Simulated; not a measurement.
# SnPt (model cell, started as CsCl type): phonon inputs changed, part 2 of 2

Aim: a phonon run on SnPt (model cell, started as CsCl type) at the usual settings, then tests of other inputs against it.

DFT PBE, scalar-relativistic, plane waves, PAW.

So far, highest frequency on the path or at a solved wavevector (cm⁻¹): step 2 (the dispersion) 156.

The structure was built from a prototype and need not be the compound's stable phase.

## 3. Test: a typed displacement of 0.08 Å

The change under test: a typed displacement of 0.08 Å. A short step drowns in force noise and a long one picks up anharmonic terms. Against the base run the input also has finite displacements, to which this key belongs, in place of linear response, in a 2×2×2 supercell.

File input.yaml:

```yaml
crystal:
  lattice:
    - [3.3808514485, 0.0, 0.0]
    - [0.0, 3.3808514485, 0.0]
    - [0.0, 0.0, 3.3808514485]
  atoms:
    - { symbol: Pt, position: [0.0, 0.0, 0.0] }
    - { symbol: Sn, position: [0.5, 0.5, 0.5] }
kpoints:
  mp_grid: { grid: [12, 12, 12] }
hamiltonian:
  xc: pbe
scf:
  occupations: { method: methfessel_paxton, width: 0.15 }
output:
  eigenvalues: true
phonons:
  method: fd
  supercell: [2, 2, 2]
  temperatures: { t_max: 1000, t_step: 50 }
  qpath:
    path:
      - [[0.0, 0.0, 0.0], [0.0, 0.5, 0.0], [0.5, 0.5, 0.0], [0.0, 0.0, 0.0], [0.5, 0.5, 0.5], [0.0, 0.5, 0.0]]
      - [[0.5, 0.5, 0.5], [0.5, 0.5, 0.0]]
    npoints: 10
  amplitude: 0.08
```

Started as:

```console
dft run input.yaml --threads 4 --pin off --max-ram 7168MiB --backend cpu --events-out ev --progress --plain --runs-dir out
```

Numbers of over 12 decimals in the logs are rounded to 6 here.

Output:

```text
[...]
Crystal: 16 atoms, lattice volume = 309.149 Å³
Basis set: ecut = 420 eV, 6031 PW (Γ), exchange–correlation on 96×96×96 points (8 copies of the dense FFT grid, shifted against one another)
Bands: 150, of which v1, the nominal top of the filled ones, is band 128 counted from 1 (127 counted from 0)
Symmetry: 384 space group operations
k-points: 20 of 216
[...]
SCF iter   1: F=—  HF=-148381.164087 eV  |F-HF|=—  |Δ(HF+E_count)|=         —  Δρ=2.01e-7  dr2=6.52e-11  ethr=3.91e-12  ⟨swp⟩=3.0  Hψ=7686  notcnv=0  defer=21
[...]
SCF iter   2: F=-148381.164087 eV  HF=-148381.164087 eV  |F-HF|=2.91e-11  |Δ(HF+E_count)|=    0.00e0  S|Δr|=    0.00e0  Δρ=1.10e-7  dr2=2.00e-11  ethr=1.00e-12  ⟨swp⟩=4.5  Hψ=7197  notcnv=0
SCF 1 converged in 2 iterations: F = -148381.164087 eV  dr2 = 2.00e-11
[...]
Crystal: 2 atoms, lattice volume = 38.644 Å³
Basis set: ecut = 420 eV, 739 PW (Γ), exchange–correlation on 48×48×48 points (8 copies of the dense FFT grid, shifted against one another)
Bands: 20, of which v1, the nominal top of the filled ones, is band 16 counted from 1 (15 counted from 0)
Symmetry: 48 space group operations
k-points: 84 of 1728
[...]
SCF iter   2: F=-18547.645511 eV  HF=-18547.645511 eV  |F-HF|=7.28e-11  |Δ(HF+E_count)|=   2.24e-6  S|Δr|=    0.00e0  Δρ=4.43e-7  dr2=8.15e-11  ethr=1.00e-12  ⟨swp⟩=5.4  Hψ=6013  notcnv=0
SCF 2 converged in 2 iterations: F = -18547.645511 eV  dr2 = 8.15e-11
[...]
Symmetry: 6 space group operations
k-points: 32 of 216 (time reversal used)
[...]
SCF iter   9: F=-148381.160466 eV  HF=-148381.160466 eV  |F-HF|=0.00e0  |Δ(HF+E_count)|=    0.00e0  S|Δr|=    0.00e0  Δρ=5.74e-8  dr2=2.40e-11  ethr=1.00e-12  ⟨swp⟩=4.0  Hψ=14961  notcnv=0
SCF 3 converged in 9 iterations: F = -148381.160466 eV  dr2 = 2.40e-11
[...]
SCF iter  10: F=-148381.149177 eV  HF=-148381.149177 eV  |F-HF|=2.91e-11  |Δ(HF+E_count)|=  2.91e-11  S|Δr|=    0.00e0  Δρ=4.65e-8  dr2=1.02e-11  ethr=1.00e-12  ⟨swp⟩=4.1  Hψ=14885  notcnv=0
SCF 4 converged in 10 iterations: F = -148381.149177 eV  dr2 = 1.02e-11
the harmonic batch is solved at displacements of 0.04 Å and a dr2 threshold of 1.0e-9 eV too, to whose constants those of the typed 0.08 Å and 1.0e-9 eV are held (scf.occupations.method, Limitations)
SCF iter   1: F=—  HF=-148381.164087 eV  |F-HF|=—  |Δ(HF+E_count)|=         —  Δρ=2.01e-7  dr2=6.52e-11  ethr=3.91e-12  ⟨swp⟩=3.0  Hψ=7686  notcnv=0  defer=21
SCF iter   2: F=-148381.164087 eV  HF=-148381.164087 eV  |F-HF|=2.91e-11  |Δ(HF+E_count)|=    0.00e0  S|Δr|=    0.00e0  Δρ=1.10e-7  dr2=2.00e-11  ethr=1.00e-12  ⟨swp⟩=4.5  Hψ=7197  notcnv=0
SCF 5 converged in 2 iterations: F = -148381.164087 eV  dr2 = 2.00e-11
[...]
SCF iter   8: F=-148381.163204 eV  HF=-148381.163204 eV  |F-HF|=0.00e0  |Δ(HF+E_count)|=  5.82e-11  S|Δr|=    0.00e0  Δρ=7.07e-8  dr2=1.58e-11  ethr=1.00e-12  ⟨swp⟩=4.5  Hψ=15318  notcnv=0
SCF 6 converged in 8 iterations: F = -148381.163204 eV  dr2 = 1.58e-11
[...]
SCF iter   9: F=-148381.160382 eV  HF=-148381.160382 eV  |F-HF|=0.00e0  |Δ(HF+E_count)|=  5.82e-11  S|Δr|=    0.00e0  Δρ=5.42e-8  dr2=2.14e-11  ethr=1.00e-12  ⟨swp⟩=4.1  Hψ=14912  notcnv=0
SCF 7 converged in 9 iterations: F = -148381.160382 eV  dr2 = 2.14e-11
WARN: the harmonic batch is taken at displacements of 0.04 Å and a dr2 threshold of 1.0e-9 eV from here on, in place of the typed 0.08 Å and 1.0e-9 eV, a step that its levels, its solves or its constants may not bear out (scf.occupations.method, Limitations); of what is allowed (1 % of a squared frequency or a pattern's product, and what the solves leave) the two part by 31.19
[...]
SCF iter   1: F=—  HF=-148381.164087 eV  |F-HF|=—  |Δ(HF+E_count)|=         —  Δρ=2.01e-7  dr2=6.52e-11  ethr=3.91e-12  ⟨swp⟩=3.0  Hψ=7686  notcnv=0  defer=21
SCF iter   2: F=-148381.164087 eV  HF=-148381.164087 eV  |F-HF|=2.91e-11  |Δ(HF+E_count)|=    0.00e0  S|Δr|=    0.00e0  Δρ=1.10e-7  dr2=2.00e-11  ethr=1.00e-12  ⟨swp⟩=4.5  Hψ=7197  notcnv=0
SCF 8 converged in 2 iterations: F = -148381.164087 eV  dr2 = 2.00e-11
[...]
SCF iter   8: F=-148381.163867 eV  HF=-148381.163867 eV  |F-HF|=2.91e-11  |Δ(HF+E_count)|=  2.91e-11  S|Δr|=    0.00e0  Δρ=3.28e-8  dr2=2.86e-12  ethr=1.00e-12  ⟨swp⟩=4.2  Hψ=14891  notcnv=0
SCF 9 converged in 8 iterations: F = -148381.163867 eV  dr2 = 2.86e-12
[...]
SCF iter   8: F=-148381.163162 eV  HF=-148381.163162 eV  |F-HF|=8.73e-11  |Δ(HF+E_count)|=  2.91e-11  S|Δr|=    0.00e0  Δρ=8.39e-8  dr2=4.06e-11  ethr=1.00e-12  ⟨swp⟩=4.2  Hψ=15054  notcnv=0
SCF 10 converged in 8 iterations: F = -148381.163162 eV  dr2 = 4.06e-11
the harmonic batch is taken at displacements of 0.02 Å and a dr2 threshold of 1.0e-9 eV from here on, in place of 0.04 Å and 1.0e-9 eV, a step that its levels, its solves or its constants may not bear out (scf.occupations.method, Limitations); of what is allowed (1 % of a squared frequency or a pattern's product, and what the solves leave) the two part by 5.26
[...]
SCF iter   1: F=—  HF=-148381.164087 eV  |F-HF|=—  |Δ(HF+E_count)|=         —  Δρ=2.01e-7  dr2=6.52e-11  ethr=3.91e-12  ⟨swp⟩=3.0  Hψ=7686  notcnv=0  defer=21
SCF iter   2: F=-148381.164087 eV  HF=-148381.164087 eV  |F-HF|=2.91e-11  |Δ(HF+E_count)|=    0.00e0  S|Δr|=    0.00e0  Δρ=1.10e-7  dr2=2.00e-11  ethr=1.00e-12  ⟨swp⟩=4.5  Hψ=7197  notcnv=0
SCF 11 converged in 2 iterations: F = -148381.164087 eV  dr2 = 2.00e-11
[...]
SCF iter   7: F=-148381.164032 eV  HF=-148381.164032 eV  |F-HF|=5.82e-11  |Δ(HF+E_count)|=  2.91e-11  S|Δr|=    0.00e0  Δρ=7.05e-8  dr2=2.60e-11  ethr=1.00e-12  ⟨swp⟩=4.2  Hψ=14922  notcnv=0
SCF 12 converged in 7 iterations: F = -148381.164032 eV  dr2 = 2.60e-11
[...]
SCF iter   8: F=-148381.163856 eV  HF=-148381.163856 eV  |F-HF|=0.00e0  |Δ(HF+E_count)|=  2.91e-11  S|Δr|=    0.00e0  Δρ=4.04e-8  dr2=9.71e-12  ethr=1.00e-12  ⟨swp⟩=4.1  Hψ=13756  notcnv=0
SCF 13 converged in 8 iterations: F = -148381.163856 eV  dr2 = 9.71e-12
[...]
SCF converged after 2 iterations
[...]
Free energy (F): -148381.164087 eV
[...]
Internal energy: -148381.159649 eV  (E = F + TS)
E sigma→0 (E₀):  -148381.162977 eV
Entropy (-TS):   -0.004438 eV (-0.277 meV/atom)
Fermi energy:    17.167226 eV
[...]
--- Band table (eV; the first three rows and the last of 20) ---
  k-point 0: bands = [... 124 lower, 15.8080, 15.8080, 17.2657, 17.2657, 17.2657, 17.3643, 17.3643, 17.3643, ... 18 higher]
  k-point 1: bands = [... 124 lower, 15.8117, 15.8117, 17.0912, 17.3772, 17.5296, 17.5296, 17.7198, 17.7198, ... 18 higher]
  k-point 2: bands = [... 124 lower, 15.8194, 15.8194, 16.5660, 16.9463, 17.4219, 17.4999, 17.4999, 17.7525, ... 18 higher]
  k-point 19: bands = [... 124 lower, 17.2152, 17.2152, 17.2152, 17.2152, 18.6940, 18.6940, 18.6940, 18.6940, ... 18 higher]
--- Phonons: 2 displaced members + reference (amplitude 0.01 Å, Σ member SCF iterations 15) ---
  symmetry images taken by strict's conditions (phonons.symmetry_images: auto; settled by no image being taken that strict refuses)
  ASR residual: 3.696e-5 → 0.000e0 eV/Å²; symmetrization residual: 2.480e-5 eV/Å²
  largest component of a force at the reference: 7.5e-28 eV/Å
  ASR residual per site (eV/Å²): 1.87e-5 3.70e-5
  Γ frequencies (cm⁻¹): 0.00 0.00 0.00 72.78 72.78 72.78
[...]
```

The job ended after 5.6 min (4 threads of Intel Xeon Platinum 8259CL at 2.50GHz (Skylake/Cascade Lake), shared host; peak memory 2.2 GiB).

This step gave:

```yaml
atoms_in_the_supercell: 16
sum_rule_residual_before_enforcement: 3.70e-5 eV/Å²
lowest_frequency_on_the_path: -44.94 cm⁻¹
highest_optical_mode_at_the_zone_centre_no_lo_to_term: 72.78 cm⁻¹
lowest_optical_zone_centre_mode: 72.78 cm⁻¹
```

Patterns of degenerate modes are one choice out of their space. Modes at Γ, with each element's share of the kinetic energy:

```csv
mode,frequency (cm⁻¹),symmetry,Pt %,Sn %
1,0.0,acoustic,62,38
2,0.0,acoustic,62,38
3,0.0,acoustic,62,38
4,72.8,T1u,38,62
5,72.8,T1u,38,62
6,72.8,T1u,38,62
```

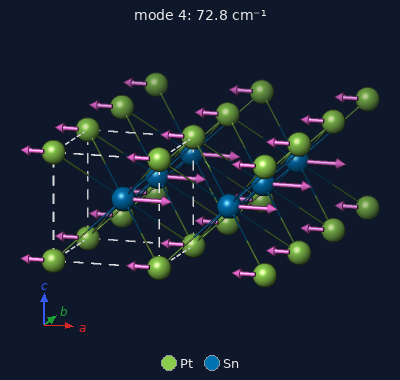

Displacement patterns of mode 4 at Γ; arrows are exaggerated. 2×3×1 cells are drawn. Some periodic images of atoms are drawn too.

With finite displacements and a typed displacement of 0.08 Å in place of linear response, the modes at Γ move by less than 0.1 cm⁻¹. The program judged the typed step too long and went on with 0.01 Å, as its log says.

## 4. Test: Gaussian smearing 0.01 eV

The change under test: Gaussian smearing 0.01 eV. Smearing changes how the states near the Fermi level or the gap screen a displacement. Against the base run the input also has a 2×2×2 q mesh.

input.yaml, the sections that differ from step 3:

```yaml
scf:
  occupations: { method: gaussian, width: 0.01 }
phonons:
  method: dfpt
  qmesh: [2, 2, 2]
  temperatures: { t_max: 1000, t_step: 50 }
  qpath:
    path:
      - [[0.0, 0.0, 0.0], [0.0, 0.5, 0.0], [0.5, 0.5, 0.0], [0.0, 0.0, 0.0], [0.5, 0.5, 0.5], [0.0, 0.5, 0.0]]
      - [[0.5, 0.5, 0.5], [0.5, 0.5, 0.0]]
    npoints: 10
# crystal, kpoints, hamiltonian, output: as in step 3
```

Output:

```text
[...]
Crystal: 2 atoms, lattice volume = 38.644 Å³
Basis set: ecut = 420 eV, 739 PW (Γ), exchange–correlation on 48×48×48 points (8 copies of the dense FFT grid, shifted against one another)
Bands: 20, of which v1, the nominal top of the filled ones, is band 16 counted from 1 (15 counted from 0)
Symmetry: 48 space group operations
k-points: 84 of 1728
[...]
SCF iter   1: F=—  HF=-18547.646105 eV  |F-HF|=—  |Δ(HF+E_count)|=         —  Δρ=2.59e-3  dr2=3.47e-3  ethr=1.77e-3  ⟨swp⟩=5.6  Hψ=7632  notcnv=0
[...]
SCF iter   9: F=-18547.645007 eV  HF=-18547.645007 eV  |F-HF|=7.28e-12  |Δ(HF+E_count)|=  1.09e-11  Δρ=4.34e-8  dr2=1.09e-12  ethr=1.00e-12  ⟨swp⟩=5.5  Hψ=6715  notcnv=0
SCF 1 converged in 9 iterations: F = -18547.645007 eV  dr2 = 1.09e-12
[...]
SCF iter   4: F=-18547.645007 eV  HF=-18547.645007 eV  |F-HF|=3.64e-12  |Δ(HF+E_count)|=  1.09e-11  Δρ=1.28e-7  dr2=6.48e-12  ethr=1.00e-12  ⟨swp⟩=1.2  Hψ=3717  notcnv=0
SCF 2 converged in 4 iterations: F = -18547.645007 eV  dr2 = 6.48e-12
[...]
NSCF: frozen V_eff on 84 k-points
[...]
SCF converged after 9 iterations
Free energy (F): -18547.645007 eV
[...]
Internal energy: -18547.644914 eV  (E = F + TS)
E sigma→0 (E₀):  -18547.644961 eV
Entropy (-TS):   -0.000093 eV (-0.047 meV/atom)
Fermi energy:    17.162954 eV
[...]
--- Band table (eV; the first three rows and the last of 84) ---
  k-point 0: bands = [... 12 lower, 14.8083, 14.8083, 14.8083, 19.1427, 19.1427, 19.1427, 21.6427, 26.2659]
  k-point 1: bands = [... 12 lower, 14.6888, 14.6888, 14.8079, 18.2815, 19.3812, 19.3812, 22.3226, 26.1366]
  k-point 2: bands = [... 12 lower, 14.4033, 14.4033, 14.8068, 16.9441, 20.0243, 20.0243, 23.1389, 25.7991]
  k-point 83: bands = [... 12 lower, 13.2555, 15.6483, 15.6483, 19.3209, 19.3209, 19.3209, 19.3209, 20.6368]
[...]
ASR residual: 3.855e-5 → 0.000e0 eV/Å²; symmetrization residual: 3.816e-5 eV/Å²
  ASR residual per site (eV/Å²): 3.86e-5 4.81e-6
  Γ frequencies (cm⁻¹): 0.00 0.00 0.00 74.88 74.88 74.88
--- Phonons (arbitrary-q DFPT): 4 irreducible q on the 2×2×2 mesh ---
[...]
interpolated dispersion: 62 rows × 6 modes
[...]
```

Wall time 61 s (4 threads); peak memory 1 GiB; 3.3 min of CPU time.

Numbers from this step:

- sum-rule residual before enforcement: 3.86e-5 eV/Å²
- lowest frequency on the path: -35.43 cm⁻¹
- highest optical mode at the zone centre (no LO-TO term): 74.88 cm⁻¹
- lowest optical zone-centre mode: 74.88 cm⁻¹
- lowest mode on the q mesh (acoustic modes at Γ apart): -35.43 cm⁻¹

Frequencies (cm⁻¹) solved at each irreducible wavevector; negative means imaginary. Frequencies by wavevector, by row:

```csv
q in reciprocal lattice units,star,mode 1,mode 2,mode 3,mode 4,mode 5,mode 6
0 0 0,1,0,0,0,74.9,74.9,74.9
0 0 -0.5,3,47.1,47.1,51.2,71.6,71.6,156
0 -0.5 -0.5,3,-35.4,-35.4,14.8,56.2,134.2,134.2
-0.5 -0.5 -0.5,1,62.2,62.2,62.2,119.1,119.1,119.1
```

Patterns of degenerate modes are one choice out of their space. Modes at Γ, with each element's share of the kinetic energy:

```csv
mode,frequency (cm⁻¹),symmetry,Pt %,Sn %
1,0.0,acoustic,62,38
2,0.0,acoustic,62,38
3,0.0,acoustic,62,38
4,74.9,T1u,38,62
5,74.9,T1u,38,62
6,74.9,T1u,38,62
```

With Gaussian smearing 0.01 eV the modes at Γ move by up to 2.1 cm⁻¹.

## 5. Test: SCF threshold 1e-05 eV

The change under test: SCF threshold 1e-05 eV. Left out, the threshold of a response run is 1e-10 eV or tighter, since second derivatives need a tighter ground state than energies do; the typed value is looser. Against the base run the input also has a 2×2×2 q mesh and a cap on SCF iterations.

Edit input.yaml of step 4 so:

```diff
@@ -13,3 +13,5 @@
 scf:
-  occupations: { method: gaussian, width: 0.01 }
+  occupations: { method: methfessel_paxton, width: 0.15 }
+  max_iter: 70
+  convergence: { dr2_threshold: 1.0e-05 }
 output:
```

Output:

```text
[...]
Crystal: 2 atoms, lattice volume = 38.644 Å³
Basis set: ecut = 420 eV, 739 PW (Γ), exchange–correlation on 48×48×48 points (8 copies of the dense FFT grid, shifted against one another)
Bands: 20, of which v1, the nominal top of the filled ones, is band 16 counted from 1 (15 counted from 0)
Symmetry: 48 space group operations
k-points: 84 of 1728
[...]
SCF iter   1: F=—  HF=-18547.646165 eV  |F-HF|=—  |Δ(HF+E_count)|=         —  Δρ=2.39e-3  dr2=1.93e-3  ethr=1.77e-3  ⟨swp⟩=5.2  Hψ=7314  notcnv=0
[...]
SCF iter   4: F=-18547.645510 eV  HF=-18547.645512 eV  |F-HF|=1.76e-6  |Δ(HF+E_count)|=   1.52e-5  S|Δr|=    0.00e0  Δρ=9.74e-5  dr2=3.76e-6  ethr=3.13e-8  ⟨swp⟩=9.8  Hψ=13020  notcnv=0
SCF 1 converged in 4 iterations: F = -18547.645510 eV  dr2 = 3.76e-6
[...]
SCF iter   2: F=-18547.645511 eV  HF=-18547.645511 eV  |F-HF|=7.87e-7  |Δ(HF+E_count)|=   2.57e-7  S|Δr|=    0.00e0  Δρ=5.96e-5  dr2=1.59e-6  ethr=6.40e-9  ⟨swp⟩=3.6  Hψ=4585  notcnv=0
SCF 2 converged in 2 iterations: F = -18547.645511 eV  dr2 = 1.59e-6
[...]
SCF converged after 4 iterations
[...]
Free energy (F): -18547.645510 eV
[...]
Internal energy: -18547.644955 eV  (E = F + TS)
E sigma→0 (E₀):  -18547.645371 eV
Entropy (-TS):   -0.000555 eV (-0.277 meV/atom)
Fermi energy:    17.166679 eV
[...]
--- Band table (eV; the first three rows and the last of 84) ---
  k-point 0: bands = [... 12 lower, 14.8220, 14.8220, 14.8220, 19.1413, 19.1413, 19.1413, 21.6439, 26.2666]
  k-point 1: bands = [... 12 lower, 14.7020, 14.7020, 14.8216, 18.2811, 19.3802, 19.3802, 22.3235, 26.1370]
  k-point 2: bands = [... 12 lower, 14.4157, 14.4157, 14.8205, 16.9459, 20.0239, 20.0239, 23.1397, 25.7987]
  k-point 83: bands = [... 12 lower, 13.2501, 15.6624, 15.6624, 19.3232, 19.3232, 19.3232, 19.3276, 20.6418]
[...]
ASR residual: 7.450e-2 → 0.000e0 eV/Å²; symmetrization residual: 1.980e-7 eV/Å²
  ASR residual per site (eV/Å²): 7.45e-2 2.88e-2
  Γ frequencies (cm⁻¹): 0.00 0.00 0.00 72.76 72.76 72.76
--- Phonons (arbitrary-q DFPT): 4 irreducible q on the 2×2×2 mesh ---
[...]
interpolated dispersion: 62 rows × 6 modes
[...]
```

Run time: 70 s. Hardware: 4 threads; peak memory 1.1 GiB; 3.7 min of CPU time.

This step gave:

```yaml
sum_rule_residual_before_enforcement: 0.07450 eV/Å²
lowest_frequency_on_the_path: -44.94 cm⁻¹
highest_optical_mode_at_the_zone_centre_no_lo_to_term: 72.76 cm⁻¹
lowest_optical_zone_centre_mode: 72.76 cm⁻¹
lowest_mode_on_the_q_mesh_acoustic_modes_at_gamma_apart: -44.94 cm⁻¹
```

Frequencies (cm⁻¹) solved at each irreducible wavevector; negative means imaginary. Frequencies by wavevector, by row:

```
q in reciprocal lattice units  star  mode 1  mode 2  mode 3  mode 4  mode 5  mode 6
                        0 0 0     1       0       0       0    72.8    72.8    72.8
                     0 0 -0.5     3    39.3    44.7    44.7    71.3    71.3     156
                  0 -0.5 -0.5     3   -44.9   -44.9   -12.2    53.4   131.7   131.7
               -0.5 -0.5 -0.5     1    59.3    59.3    59.3   121.5   121.5   121.5
```

Patterns of degenerate modes are one choice out of their space. The modes at Γ (shares of kinetic energy by element, %):

| mode | frequency (cm⁻¹) | symmetry | Pt % | Sn % |
| --- | --- | --- | --- | --- |
| 1 | 0.0 | acoustic | 62 | 38 |
| 2 | 0.0 | acoustic | 62 | 38 |
| 3 | 0.0 | acoustic | 62 | 38 |
| 4 | 72.8 | T1u | 38 | 62 |
| 5 | 72.8 | T1u | 38 | 62 |
| 6 | 72.8 | T1u | 38 | 62 |

With SCF threshold 1e-05 eV the modes at Γ move by less than 0.1 cm⁻¹.

## 6. Results

* highest optical mode at the zone centre (no LO-TO term), base: 72.8 cm⁻¹
* lowest optical zone-centre mode, base: 72.8 cm⁻¹
* highest optical mode at the zone centre (no LO-TO term), a typed displacement of 0.08 Å: 72.8 cm⁻¹
* lowest optical zone-centre mode, a typed displacement of 0.08 Å: 72.8 cm⁻¹
* highest optical mode at the zone centre (no LO-TO term), Gaussian smearing 0.01 eV: 74.9 cm⁻¹
* lowest optical zone-centre mode, Gaussian smearing 0.01 eV: 74.9 cm⁻¹
* highest optical mode at the zone centre (no LO-TO term), SCF threshold 1e-05 eV: 72.8 cm⁻¹
* lowest optical zone-centre mode, SCF threshold 1e-05 eV: 72.8 cm⁻¹

Of the tests that ran, the largest move (2.1 cm⁻¹) comes with Gaussian smearing 0.01 eV. With finite displacements and a typed displacement of 0.08 Å in place of linear response, the modes at Γ move by less than 0.1 cm⁻¹. The program judged the typed step too long and went on with 0.01 Å, as its log says. With Gaussian smearing 0.01 eV the modes at Γ move by up to 2.1 cm⁻¹. With SCF threshold 1e-05 eV the modes at Γ move by less than 0.1 cm⁻¹. The base run itself has imaginary modes: it ran to its end, but the structure is not a minimum. With no gap, or one that is small against the smearing, the frequencies hang on the k mesh and the smearing, most of all near Kohn anomalies. Spin-orbit coupling is left out, which can matter for the heavy elements here. The starting cell was built on a prototype and not taken from a measurement, so the phase need not exist. These are harmonic frequencies at zero temperature: anharmonic shifts, linewidths and thermal expansion are left out.

[Logs are printed without paths, hosts, clocks, repeated set-up lines and the standing remarks that a program may print on its own settings, such as how far it seeks lower states.]

[Hosts, paths, dates, database ids (printed as entryN), source tags and the programs' standing remarks are cut or masked in the printed files.]
